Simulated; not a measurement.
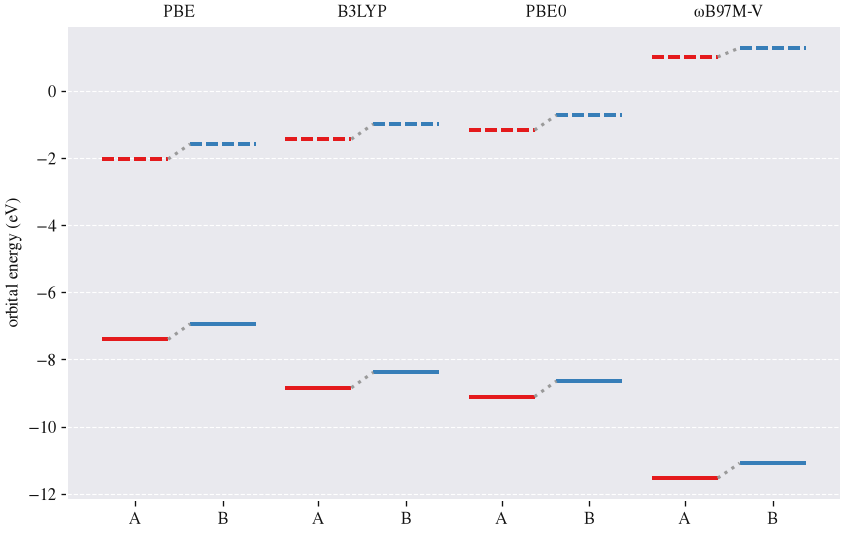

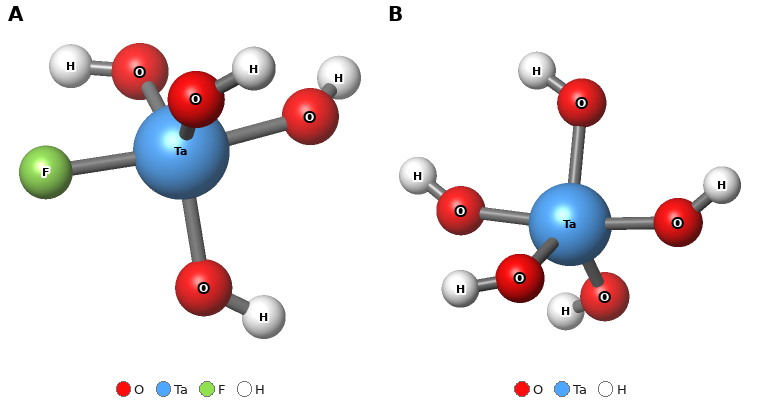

One change: A, TaH₄O₄F (SMILES [OH][Ta]([OH])([OH])([OH])[F]), becomes B, TaH₅O₅ (SMILES [OH][Ta]([OH])([OH])([OH])[OH]). F on Ta is replaced by OH. HOMO (solid) and LUMO (dashed) computed in def2-TZVPP at PBE0-D4/def2-TZVP geometries, both minima by their frequencies, gas phase. Empty levels above zero depend strongly on the basis.

### What does the change do to HOMO and LUMO?

PBE: the HOMO rises by 0.46 eV, the LUMO rises by 0.45 eV, and the separation goes from 5.37 to 5.36 eV. B3LYP: the HOMO rises by 0.46 eV, the LUMO rises by 0.45 eV, and the separation goes from 7.41 to 7.39 eV. PBE0: the HOMO rises by 0.47 eV, the LUMO rises by 0.45 eV, and the separation goes from 7.94 to 7.92 eV. ωB97M-V: the HOMO rises by 0.45 eV, the LUMO rises by 0.27 eV, and the separation goes from 12.55 to 12.37 eV.

### Do the functionals agree on the effect?

They agree on the direction for both levels; the HOMO shift lies between 0.45 and 0.47 eV and the LUMO shift between 0.27 and 0.45 eV, while the separations themselves differ by up to 7.2 eV between functionals.

Known limits of this run: core potentials past krypton; spin-orbit coupling is left out, and with Ta it can shift these values.
